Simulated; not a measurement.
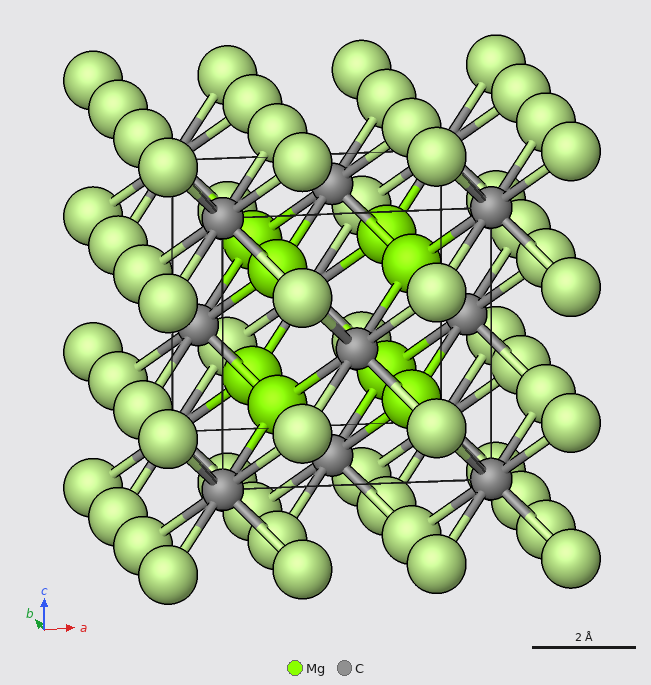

An orthographic ball-and-stick view of the structure, slightly off an axis. The edges of the drawn cell (a repeat of the simulation cell) are marked. Every bond is drawn to its end, so some atoms lie outside the box, in fainter colours.

Mg₂C, a = 5.325 Å, b = 5.325 Å, c = 5.422 Å, α = 90.00°, β = 90.00°, γ = 90.00°. Strictly the space group is I4/mmm (No. 139, within 0.01 Å). It is a distorted form of a face-centred cubic structure, space group Fm-3m (No. 225) within 0.25 Å: antifluorite. The structure comes from a structure type filled with these elements by a generator (whether the compound takes this form wasn't checked). The cell was then strained or its atoms displaced on purpose. A calculation with the program used it as input.

This one geometry was computed with an electronic-structure code (DFT, plane waves, PAW) at three levels of theory: HSE06, PBE and r2SCAN. It was relaxed with r2SCAN and then strained.

**Which level gives the highest pressure at this volume, and what does that say about its equilibrium volume?**

Highest: PBE (5.8 GPa), which points to the largest equilibrium volume. Lowest, with the smallest volume: HSE06 (3.4 GPa) and r2SCAN (3.9 GPa). Levels within 0.5 GPa of each other can't be told apart.

**How does the band gap change with the level of theory?**

PBE: a gap of 0.70 eV, indirect; r2SCAN: a gap of 1.07 eV, indirect; HSE06: a gap of 1.36 eV, indirect.

**Collect the results in a table.**

| level | cutoff (eV) | k-mesh of the run's cell | gap (eV) | pressure (GPa) |
| --- | --- | --- | --- | --- |
| HSE06 | 420 | 6×6×6 | 1.36 | 3.4 |
| PBE | 420 | 8×8×8 | 0.70 | 5.8 |
| r2SCAN | 500 | 8×8×8 | 1.07 | 3.9 |

Gaps are taken on the k-mesh, the band path or extra points of each run.

Wall times with 3 atoms in the input: PBE single point, 1.6 s; r2SCAN single point, 3.3 s; HSE06 single point, 34 s. They ran on 4 threads of Arm Neoverse N1. Launch command: `dft run input.yaml --threads 4 --pin off --max-ram 3686MiB --backend cpu --events-out ev --progress --plain --runs-dir out`. Each time covers all that its run computed. The hosts were shared with other jobs. The program was a development build.
